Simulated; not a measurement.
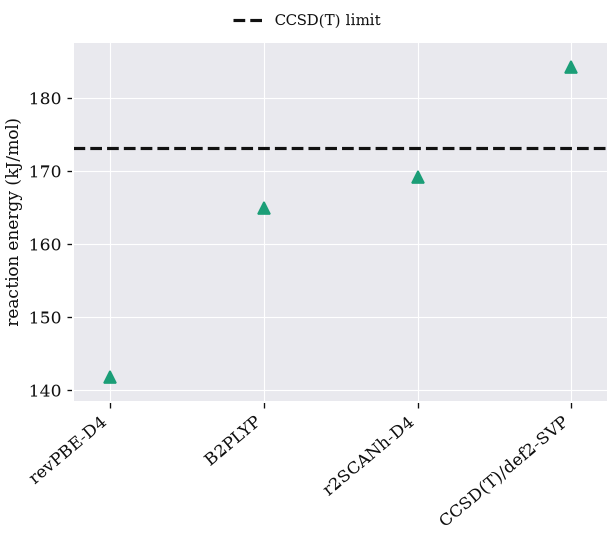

Electronic reaction energy of CH₆AlBO (B[CH2][AlH][OH]) + ZnBrF ([F][Zn][Br]) → ZnAlH₂OF ([OH][AlH][Zn][F]) + CH₄BBr (BCBr) (SMILES in brackets) at several levels (functionals in def2-TZVPP unless a basis is named), isolated molecules at PBE0-D4 triple-zeta geometries, minima by their frequencies, no zero-point or thermal terms. The line is frozen-core CCSD(T) at the basis limit (MP2 extrapolated from triple and quadruple zeta, plus CCSD(T) less MP2 in a smaller set). Choice of cores on heavy atoms: Zn/Cu 3s3p. B2PLYP holds a correlation term that converges slowly with the basis, so part of the distance to the limit is basis error. No dispersion term is added to B2PLYP. The distance of CCSD(T)/def2-SVP to the limit includes basis error. The limit lies 7.6 kJ/mol from CCSD(T)/def2-TZVPP, so the line itself is uncertain by a part of that.

Question: Which level comes closest to the line (CCSD(T) limit), and which misses most?

Answer: Closest r2SCANh-D4 (169.2 kJ/mol), against 173.1 kJ/mol; farthest revPBE-D4 (141.8 kJ/mol).

Question: Give the values.

Answer:
| level | kJ/mol | less CCSD(T) limit |
| --- | --- | --- |
| revPBE-D4 | 141.8 | −31.3 |
| B2PLYP | 165.0 | −8.1 |
| r2SCANh-D4 | 169.2 | −3.9 |
| CCSD(T)/def2-SVP | 184.2 | 11.1 |
| CCSD(T) limit | 173.1 | 0.0 |

Caveats: no scalar relativity up to krypton; outer-core shells are correlated without core-valence functions, which makes the correlated values less sure; one conformer of each flexible molecule.
